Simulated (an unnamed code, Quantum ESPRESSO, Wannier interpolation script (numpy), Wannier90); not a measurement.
# Do two codes agree on the Hall response of 2H MoBrI monolayer?, part 2 of 2

The same cell of 2H MoBrI monolayer goes through two programs. Which numbers are robust?

unnamed code, and Quantum ESPRESSO with Wannier90; PBE, plane waves, spinors with spin–orbit coupling; Wannier interpolation.

So far. Step 7 (Sums over the zone): On the meshes from coarse to fine the spin Hall component z:xy at 100 K reads -0.003, -0.002 and -0.002 (hbar/e) e²/h. The value is small.

**8. The state with spin–orbit coupling, Quantum ESPRESSO**

Level of this step: PBE plane-wave DFT on spinors with spin-orbit coupling, PseudoDojo norm-conserving fully relativistic potentials (Quantum ESPRESSO).

The second program starts from the same cell and the same pattern of moments (typed as fractions of the valence charge, somewhat larger).

Starting order: parallel moments, majority spin along (0.00, 0.00, 1.00).

Contents of scf.in:

```
&control
  calculation = 'scf', prefix = 'w', outdir = './tmp', pseudo_dir = './pseudo'
/
&system
  ibrav = 0, nat = 3, ntyp = 3
  ecutwfc = 68
  occupations = 'smearing', smearing = 'fd', degauss = 0.003675
  nbnd = 39
  noncolin = .true., lspinorb = .true.
  starting_magnetization(1) = 0.214, angle1(1) = 0.0000, angle2(1) = 0.0000
/
&electrons
  conv_thr = 1e-09, mixing_beta = 0.4, mixing_mode = 'plain', electron_maxstep = 100
/
CELL_PARAMETERS angstrom
 3.73693711 -0.00000000 -0.00000000
 -1.86846855 3.23628247 -0.00000000
 -0.00000000 -0.00000000 16.67000000
ATOMIC_SPECIES
 Mo 1.0 Mo.upf
 Br 1.0 Br.upf
 I 1.0 I.upf
ATOMIC_POSITIONS crystal
 Mo 0.00000000 -0.00000000 0.49718571
 Br 0.33333333 0.66666667 0.60490405
 I 0.33333333 0.66666667 0.39791025
K_POINTS automatic
 7 7 1 0 0 0
```

The run is started by

```
$ OMP_NUM_THREADS=1 mpirun -n 4 pw.x -nk 4 -in scf.in > scf.out
```

The program printed:

```text
[excerpt: banner, timings and solver notes left out]
Program PWSCF v.7.5 starts
     bravais-lattice index     =            0
     lattice parameter (alat)  =       7.0618  a.u.
     unit-cell volume          =    1360.4870 (a.u.)^3
     number of atoms/cell      =            3
     number of atomic types    =            3
     number of electrons       =        28.00
     number of Kohn-Sham states=           39
[...]
Called by *egterg:
     Called by h_psi:
     General routines
     Parallel routines
=------------------------------------------------------------------------------=
   JOB DONE.
=------------------------------------------------------------------------------=
=------------------------------------------------------------------------------=
   JOB DONE.
=------------------------------------------------------------------------------=
[key lines of the parts left out:]
total magnetization       =    -0.00    -0.00     2.00 Bohr mag/cell
!    total energy              =    -197.84800120 Ry
the Fermi energy is     1.5490 ev
convergence has been achieved in  13 iterations
```

Read from the output:

| Item | Value |
| --- | --- |
| Fermi energy | 1.549 eV |
| magnetization | 0, 0, 2 μB |
| absolute magnetization | 2.1 μB |

The run ends ferromagnetic, in the typed pattern.

**9. States on the Wannier mesh**

This interface needs every point of a uniform mesh, without symmetry, and many empty states for the outer window.

Contents of nscf.in:

```
&control
  calculation = 'nscf', prefix = 'w', outdir = './tmp', pseudo_dir = './pseudo', verbosity = 'low'
/
&system
  ibrav = 0, nat = 3, ntyp = 3
  ecutwfc = 68
  occupations = 'smearing', smearing = 'fd', degauss = 0.003675
  nbnd = 102
  noncolin = .true., lspinorb = .true.
  starting_magnetization(1) = 0.214, angle1(1) = 0.0000, angle2(1) = 0.0000
  nosym = .true., noinv = .true.
/
&electrons
  conv_thr = 1e-09, mixing_beta = 0.4, mixing_mode = 'plain', electron_maxstep = 100, diago_full_acc = .true.
/
CELL_PARAMETERS angstrom
 3.73693711 -0.00000000 -0.00000000
 -1.86846855 3.23628247 -0.00000000
 -0.00000000 -0.00000000 16.67000000
ATOMIC_SPECIES
 Mo 1.0 Mo.upf
 Br 1.0 Br.upf
 I 1.0 I.upf
ATOMIC_POSITIONS crystal
 Mo 0.00000000 -0.00000000 0.49718571
 Br 0.33333333 0.66666667 0.60490405
 I 0.33333333 0.66666667 0.39791025
K_POINTS crystal
16
 0.0000000000 0.0000000000 0.0000000000 0.06250000
 0.0000000000 0.2500000000 0.0000000000 0.06250000
 0.0000000000 0.5000000000 0.0000000000 0.06250000
 ... (the rest of the uniform mesh)
```

The run is started by

```
$ OMP_NUM_THREADS=1 mpirun -n 4 pw.x -nk 4 -in nscf.in > nscf.out
```

The program printed:

```text
[excerpt: banner, timings and solver notes left out]
[banner, memory and clock lines left out]
     bravais-lattice index     =            0
     lattice parameter (alat)  =       7.0618  a.u.
     unit-cell volume          =    1360.4870 (a.u.)^3
     number of atoms/cell      =            3
     number of atomic types    =            3
     number of electrons       =        28.00
     number of Kohn-Sham states=          102
     kinetic-energy cutoff     =      68.0000  Ry
     charge density cutoff     =     272.0000  Ry
[...]
12.2719  12.3536  12.3865  12.4771  12.6790  12.7893  12.9144  13.0331
    13.3973  13.6047  14.3152  14.3937  15.2339  15.3838  15.5119  15.5543
    15.6061  15.7715  15.8662  15.9451  15.9990  16.0287  16.3747  16.4861
    16.8267  17.0501  17.4032  17.5442  17.7107  17.8363  18.0113  18.0822
    18.4715  18.6137  18.6894  18.8394  19.5112  19.6316
     the Fermi energy is     1.5229 ev
     (compare with:     1.5490 eV, computed in scf)
     XML data file, pseudopotentials, collected wavefunctions
```

**10. Overlaps, projections and spin matrices**

Overlaps between neighbouring points give spreads and the position operator; the spin matrices serve the spin current.

Contents of pw2wan.in:

```
&inputpp
  outdir = './tmp', prefix = 'w', seedname = 'w'
  write_mmn = .true., write_amn = .true., write_spn = .true., spn_formatted = .true.
/
```

The run is started by

```
$ OMP_NUM_THREADS=1 mpirun -n 4 pw2wannier90.x -in pw2wan.in > pw2wannier90.out
```

The program printed:

```text
[excerpt: banner, timings and solver notes left out]
[banner, memory and clock lines left out]
     Reading nscf_save data
     ./tmp/w.save/
     IMPORTANT: XC functional enforced from input :
     Exchange-correlation= PBE
                           (   1   4   3   4   0   0   0)
     Any further DFT definition will be discarded
     Please, verify this is what you really want
     Reading collected, re-writing distributed wavefunctions
      Spin CASE ( non-collinear )
  Wannier mode is: standalone
  -----------------
  *** Reading nnkp
  -----------------
[...]
0.000000   -0.000000    2.217901  2  1  1    1.000000
[... cut ...]
  *** Compute  A projections
  Number of local k points =       16
  AMN calculated
  ---------------
  *** Compute  M
  ---------------
  Number of local k points =       16
  MMN calculated
  ------------------
  *** Compute  Spin
  ------------------
  Number of local k points =       16
  SPIN calculated
  *** Orbital terms are not computed
  *** SHC terms are not computed
  ----------------
  *** Write bands
  ----------------
  *** Plot info is not printed
  *** Parity info is not printed
  ------------
  *** Stop pp
  ------------
     Internal routines:
     Internal routines:
```

**11. Wannier90**

The subspace is chosen for smoothness across the zone with the frozen states kept; with no localisation steps the functions are the projections of the trial orbitals on that subspace.

Contents of w.win:

```
num_wann = 28
num_bands = 94
exclude_bands = 1-8
dis_win_max = 18.61
dis_froz_max = 3.5
dis_num_iter = 100
dis_conv_tol = 1e-7
dis_mix_ratio = 0.8
num_iter = 0
conv_tol = 1e-6
conv_window = 4
num_print_cycles = 50
guiding_centres = true
spinors = true
spn_formatted = true
write_u_matrices = true
begin projections
f=0.000000,-0.000000,0.497186:s;d
f=0.333333,0.666667,0.604904:s;p
f=0.333333,0.666667,0.397910:s;p
end projections
begin unit_cell_cart
ang
 3.73693711 -0.00000000 -0.00000000
 -1.86846855 3.23628247 -0.00000000
 -0.00000000 -0.00000000 16.67000000
end unit_cell_cart
begin atoms_frac
Mo 0.00000000 -0.00000000 0.49718571
Br 0.33333333 0.66666667 0.60490405
I 0.33333333 0.66666667 0.39791025
end atoms_frac
mp_grid = 4 4 1
begin kpoints
 0.0000000000 0.0000000000 0.0000000000
 0.0000000000 0.2500000000 0.0000000000
 0.0000000000 0.5000000000 0.0000000000
 ... (the rest of the uniform mesh)
end kpoints
```

The run is started by

```
$ OMP_NUM_THREADS=1 mpirun -n 4 wannier90.x w > wannier90.out
```

The program printed:

```text
[excerpt: banners, tables of k-points and intermediate centres left out]
                                    SYSTEM
                                    ------
                              Lattice Vectors (Ang)
                    a_1     3.736937  -0.000000  -0.000000
                    a_2    -1.868469   3.236282  -0.000000
                    a_3    -0.000000  -0.000000  16.670000
                   Unit Cell Volume:     201.60338  (Ang^3)
                        Reciprocal-Space Vectors (Ang^-1)
                    b_1     1.681373   0.970741   0.000000
[...]
 All done: wannier90 exiting
```

Wannier90's subspace iteration was stopped at its cap, which is common practice; the check of the interpolation is the first test of the model.

This step gave:

* gauge-invariant spread: 35.41 Å²
* diagonal spread: 0.1777 Å²
* off-diagonal spread: 13.17 Å²
* total spread: 48.76 Å²

Interpolated by postw90 (geninterp) along a path through the zone, the model misses the run's bands near the Fermi energy by 26 meV r.m.s. (90 meV at most).

**12. Berry-phase sums**

The same sums are made on Wannier90's model.

A script takes Wannier90's subspace and gauge as they are, with no iterations of its own, and reads the exact spin matrices. Pairs of states closer than 0.02 eV are damped in the spin and orbital sums (the key broadening serves the optics alone). Meshes are rounded to multiples of the Wannier mesh, and the results are averaged over the point group, which imposes its zeros and equalities. The cell holds 16.7 Å along the normal, vacuum included. Logs give S/cm of that cell; tables and results give the sheet's conductance, and components with a current or field along the normal have no meaning. The axis is that of the majority spin, which the programs print as a positive magnetization.

Contents of berry.in:

```
seed = w
model = wannier90
reduce_mesh = true
fermi_energy = 1.54903
temperature = 100
threads = 4
electrons = 20
moments = -0.000 0.000 1.555  -0.000 0.000 0.109  -0.000 0.000 -0.029
meshes = 52 52 1  108 108 1  160 160 1
outer_window = -15.2 18.61
frozen_window = -15.2 3.5
broadening = 0.05
plane = -0.5 -0.5 -0.0  1 0 0  0 1 0
plane_points = 61
node_window = 0.2
node_mesh = 14
```

The run is started by

```
$ python berry.py berry.in
```

The program printed:

```text
Wannier interpolation of Berry-phase quantities

 bands 94, functions 28, k-points 16 (4 4 1), neighbours 8
 states in the outer window: 81 to 93; frozen: 26 to 27
 subspace: Omega_I = 35.4095 A^2 [...]; least singular value of the projections 1.96e-01; [...]; share on the trial orbitals 0.9191
 total spread 48.7604 A^2
   n      centre (A)                     spread (A^2)
   1    0.0000    0.0000    9.2852     3.0533
   2   -0.0001    0.0000    9.4221     2.5745
   3    0.0000    0.0000    8.2497     1.4715
   4    0.0000    0.0000    8.2186     1.7268
   5    0.0000   -0.0021    8.2482     1.4705
   6    0.0000   -0.0066    8.2356     1.6623
[...]
sums are averaged over 6 operations of the point group (3 with time reversal)
 Fermi level of the model for 20 electrons at 100 K: 1.6088 eV (+60 meV from the typed one)
 model ready after 1 s

 anomalous Hall conductivity at the Fermi level (S/cm)
   mesh            T = 0: yz          zx          xy    |  T: yz          zx          xy       seconds   points summed
   52   52    1          0.0         0.0        -3.6  |         0.0         0.0        -3.2       0.9      2704
  108  108    1          0.0         0.0        -3.5  |         0.0         0.0        -3.2       0.7      2176
  160  160    1          0.0         0.0        -3.6  |         0.0         0.0        -3.2       1.4      4592
 mesh 52 52 1: spin Hall z:xy x:yz y:zx      -0.8       1.8       1.0; orbital     143.7     -97.7     164.7; Nernst   0.000   0.000   0.008
 mesh 108 108 1: spin Hall z:xy x:yz y:zx      -0.8       1.8       1.0; orbital     143.7     -97.7     164.7; Nernst   0.000   0.000   0.008
 mesh 160 160 1: spin Hall z:xy x:yz y:zx      -0.8       1.8       1.0; orbital     143.6     -97.7     164.6; Nernst   0.000   0.000   0.008
 largest part removed by the averaging on the shifted mesh 52 52 1 (noise of model and mesh): ahc 0, shc 0, ohc 0

 at the Fermi level, T = 100 K: states below 20.000, density of states 1.212 /eV a cell
 anomalous Nernst conductivity yz zx xy (A/(m K)):     0.000     0.000     0.008
 plasma energies xx yy zz (eV):    0.321    0.321    0.000
 spin moment of the model (muB):    0.000    0.000    1.996
 orbital moment about the atoms (muB):   0.0000   0.0000  -0.0157
 spin Hall conductivity ((hbar/e) S/cm); rows current, columns field
   x         5.6        0.0        0.0
             0.0       -5.6        1.8
             0.0       -1.0        0.0
   y         0.0       -5.6       -1.8
            -5.6        0.0        0.0
             1.0        0.0        0.0
   z         0.0       -0.8        0.0
             0.8        0.0        0.0
             0.0        0.0        0.0
 orbital (atom-centred) Hall conductivity ((hbar/e) S/cm); rows current, columns field
   x       140.9        0.0        0.0
             0.0     -140.9      -97.7
             0.0     -164.6        0.0
   y         0.0     -140.9       97.7
          -140.9        0.0        0.0
           164.6        0.0        0.0
   z         0.0      143.6        0.0
          -143.6        0.0        0.0
             0.0        0.0        0.0
 Berry curvature dipole D_ab:   0.0000  -0.0003   0.0000   0.0003   0.0000   0.0000   0.0000   0.0000   0.0000

[...]
curvature map on 61 x 61 points: largest |Omega| x y z (A^2)        2.2        1.9       36.9

 touching points of neighbouring bands within 0.2 eV: 0 found (0 s; the search isn't exhaustive)
    k (fractional)              lower band  E-EF (eV)  Chern number

 done after 5 s
```

The job ended after 5.4 s (4 threads; peak memory 0.15 GiB; 15 s of CPU time).

Counting electrons on the dense mesh moves the Fermi energy by +60 meV from the typed one; the mesh and smearing of the self-consistent run and the miss of the model all enter. All sums of the script use the moved value.

The model follows the run's bands within 1.5 eV of the Fermi energy to 26 meV r.m.s. and 90 meV at worst, inside the 50 and 400 meV that were set as limits.

On the meshes from coarse to fine the Hall conductance at 100 K reads -0.014, -0.014 and -0.014 e²/h. The value is small.

On the meshes from coarse to fine the spin Hall component z:xy at 100 K reads -0.003, -0.003 and -0.003 (hbar/e) e²/h. The value is small.

**13. The two chains compared**

Potentials: norm-conserving in the unnamed code, norm-conserving in Quantum ESPRESSO (PseudoDojo in both, but not the same files for I). Cutoffs 870 and 925.2 eV, self-consistent meshes 7×7×1 and 7×7×1, smearing 0.05 and 0.05 eV.

```tsv
quantity	unnamed code	Quantum ESPRESSO
Hall conductivity, xy (e²/h)	-0.009	-0.014
Nernst conductivity, xy (nA/K)	0.008	0.013
spin Hall conductivity ((hbar/e) e²/h)	-0.002	-0.003
miss along the path near the Fermi energy, r.m.s. (eV)	0.03821	0.0258
```

The runs together. Table of anomalous Hall conductivity by shift of the Fermi energy, zero at the neutral filling:

```tsv
shift of the Fermi energy (eV)	unnamed code (e²/h)	Quantum ESPRESSO (e²/h)
-1.50	0.004	0.001
-1.25	-0.038	-0.033
-1.00	-0.076	-0.093
-0.75	-0.43	-0.668
-0.50	-0.755	-0.556
-0.25	0.057	0.065
0.00	-0.00900	-0.0140
0.25	-0.714	-0.854
0.50	-0.201	-0.139
0.75	0.59	0.307
1.00	2.06	2.22
1.25	0.777	0.3
1.50	-0.166	0.045
```

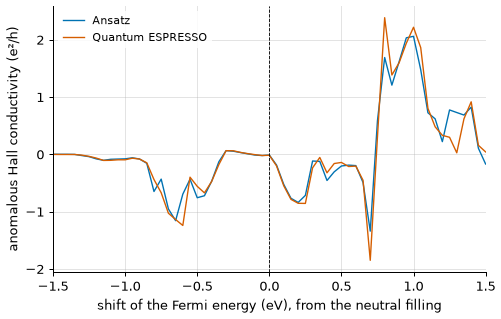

Anomalous Hall conductivity, plotted against shift of the Fermi energy.

**14. What came out**

* Hall conductivity, xy, the unnamed code: -0.009 e²/h
* Hall conductivity, xy, Quantum ESPRESSO: -0.014 e²/h
* spin Hall conductivity, the unnamed code: -0.002 (hbar/e) e²/h
* spin Hall conductivity, Quantum ESPRESSO: -0.003 (hbar/e) e²/h
* direct gap above the lowest 28 bands: open
* Chern numbers of the planes: 0

What this shows: At the Fermi energy the Hall values are small in both programs, -0.009 and -0.014. All planes carry Chern number 0, so the filled bands give no quantised Hall current. But these bands overlap the next ones in energy by 0.03 eV, so the system conducts: the index belongs to the lowest 28 bands, and no quantised response follows. At the Fermi energy the spin Hall values are small in both programs, -0.002 and -0.003. A shift of the Fermi energy by ±0.1 eV moves the largest component of the unnamed-code model between -0.522 and -0.009 e²/h, so doping, disorder or another functional can change it much. The curve is so steep there that the model's miss of 38 meV alone stands for about 0.063 e²/h. Over the scan the two curves (xy) lie furthest apart at a shift of 1.30 eV (0.732 against 0.029), which is 29 % of the larger curve's peak. Both models are summed by one script on like meshes, so this tests the states and the Wannier functions, not the sum. The spin operators differ too: projected for the unnamed code, exact for Quantum ESPRESSO. The self-consistent runs give net moments of 1.99 and 2.00 μB a cell. In the results only the spin Hall component with the spin along the moments is given; where spin–orbit splittings are small, it also hangs on the damping of close pairs (0.02 eV here). Only the intrinsic part is computed; wherever there are carriers, scattering adds side-jump and skew parts of either sign. The typed magnetic state was kept; it was not shown to be the lowest, and a real sample may order otherwise. Without a Hubbard U, semilocal functionals describe the d shells of such compounds poorly.

[Logs and program files are shortened in this print: banners, set-up blocks, solver, clock and traceback lines can be left out without a mark of their own.]

[Logs are printed without paths, hosts, clocks, repeated set-up lines and the standing remarks that a program may print on its own settings, such as how far it seeks lower states.]

[Hosts, paths, dates, database ids (printed as entryN), source tags and the programs' standing remarks are cut or masked in the printed files.]

[Where a cell is said to come from a database of computed structures, the database is the Materials Project.]

[Lattice constants of own cells that a recipe calls measured were typed without a cited source.]
